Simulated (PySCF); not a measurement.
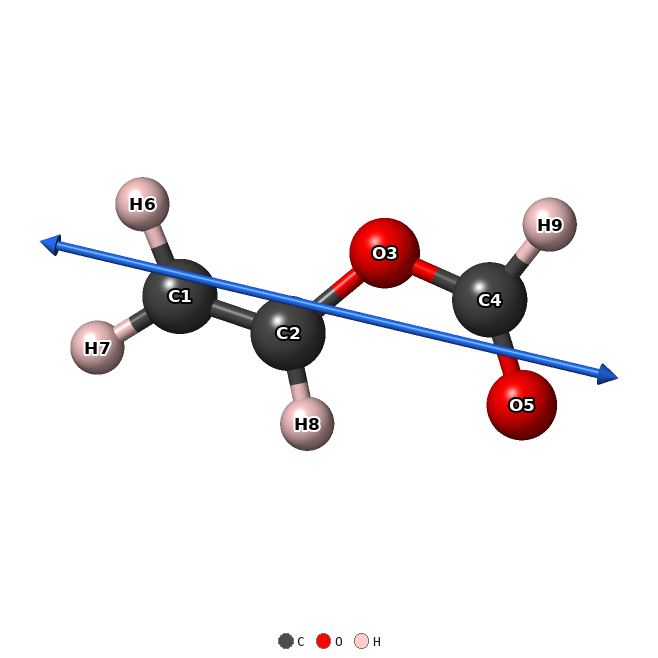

The double arrow shows the direction of the transition dipole to excited singlet state 2 (its length means nothing). Geometry: a frame of a GFN2-xTB molecular-dynamics simulation, not a minimum. Level of theory: TDDFT PBE0/def2-SVPD, vertical, gas phase, core orbitals frozen in the response (PySCF 2.14.0).

Question: How is the transition polarised?

Answer: Nearly parallel to the C1–C2 bond.

Question: Give its energy, strength and character.

Answer: 6.34 eV (196 nm), oscillator strength 0.30, mainly HOMO → LUMO (weight 0.84); transition dipole 3.53 D.

Timing: the TDDFT PBE0/def2-SVPD run behind this (9 atoms in its input) took 14 s of wall time on one thread of Arm Neoverse N1, with a peak memory of 0.57 GiB. The host was shared with other jobs.
